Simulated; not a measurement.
# Where in k electrons pass: Mo(100) / one layer of Ta(100) / Mo(100)

Electrons pass Mo(100) / one layer of Ta(100) / Mo(100) along the stacking direction (LDA). Each point is one wave vector in the plane, which is kept on the way through; one spin is counted, at 0.01 eV from the Fermi level. The mesh has 24 × 24 points. All parts share one lattice in the plane, so those that would have another are stretched or squeezed there. The atoms stand where they were built, without relaxation. Spin–orbit coupling is left out.

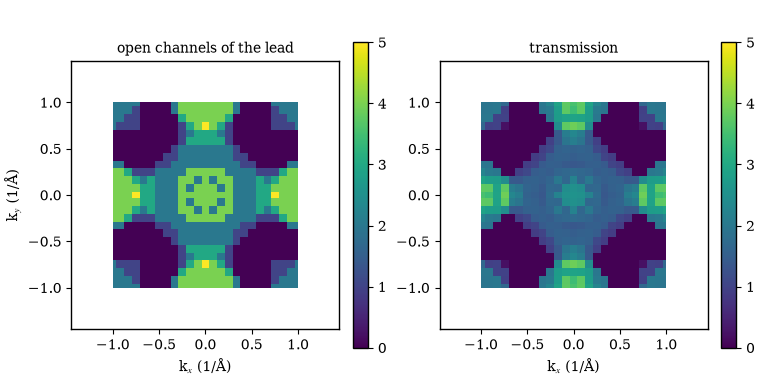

Averaged over the zone the lead offers 1.65 channels a cell and 1.2 pass, 71 %. Over 35 % of the zone the lead has no channel at this energy, so nothing can pass there.

Unless a measurement is named, the values are calculated.

The run (SCF and transmission, LDA, TaMo10, 11 atoms, k-mesh 12×12×3, cutoff 420 eV) took 3.2 min on 4 threads of AMD EPYC 9R45 (Zen 5), shared host.
